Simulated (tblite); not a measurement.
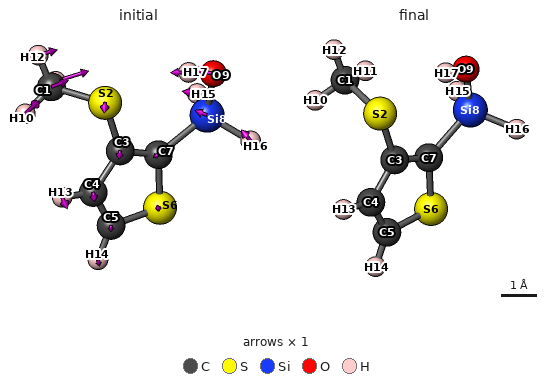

The structure of C5H8OS2Si before (left) and after (right) a relaxation, at one scale. The purple arrows give the displacements, at their true length.

The picture is a ball-and-stick view, seen at a tilt.

All numbers below come from tblite 0.8.0, GFN2-xTB geometry optimisation, gas phase. 

Describe what moved and what it gained.

After 119 geometry steps the energy has fallen by 17.6 kJ/mol. The atom that moves furthest after the best rigid fit is H11 (1.03 Å). Largest moves by element: H 1.03 Å, O 0.69 Å, C 0.57 Å, Si 0.40 Å, S 0.38 Å. Some distances before and after: Si8–O9 1.670 → 1.617 Å, C3–C4 1.443 → 1.416 Å, S2–C3 1.757 → 1.781 Å, C5–S6 1.698 → 1.722 Å. Among the angles between lasting bonds that change: Si8–O9–H17 114.0° → 119.9°, H15–Si8–H16 108.7° → 113.9°, S6–C7–Si8 114.7° → 119.8°. Groups turn about S2–C3 by about 35°. Cost: 0.99 s on 1 thread of Arm Neoverse V2, with other jobs on the host.
